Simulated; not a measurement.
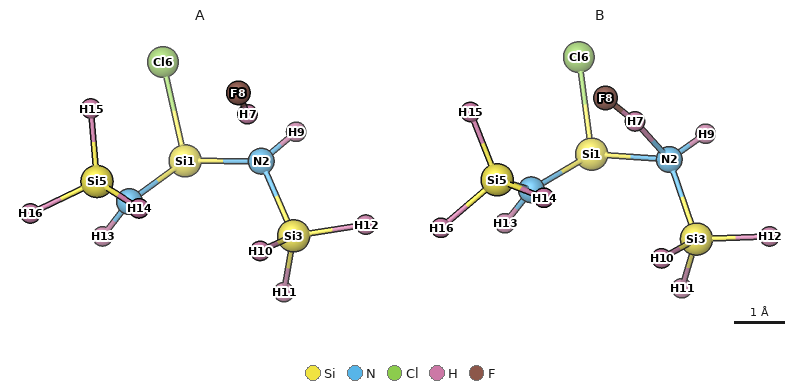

Two geometries of Si₃N₂H₉ClF (multiplicity 2) (started from a transition state, displaced along its imaginary mode), drawn at one scale. One is the start of a relaxation, the other its converged end. The picture is a ball-and-stick view, seen at a tilt.

Method: UKS PBE0-D4/def2-TZVP. Set-up: force threshold 0.005 eV/Å; at most 200 steps.

Which of the two is the end point?

Structure A is the relaxed one. After 22 accepted moves (23 points after the start) the energy has fallen by 52.8 kJ/mol. Largest force component: 4.1 eV/Å at the start, 0.0044 eV/Å at the end. The line search rejected the trial step at point 4 of the run, counted from 0. The F atom moves most after the best rigid fit: 0.93 Å. By element the largest moves are F 0.93 Å, H 0.47 Å, Cl 0.35 Å, N 0.27 Å, Si 0.23 Å. Some distances before and after: H–Si 2.136 → 2.772 Å, H–N 1.428 → 1.756 Å, F–H 0.906 → 0.947 Å, N–Si 1.778 → 1.744 Å. Among the angles between lasting bonds that change: Si–N–Si 138.7° → 131.0°, N–Si–Cl 118.1° → 114.5°, Si–N–H 110.3° → 113.7°. The run took about 110 s of wall time on a shared GPU.

Hardware used: one NVIDIA H100 GPU, with 5 threads of AMD EPYC 7R13. The host and GPU were shared, and the program was a development build.
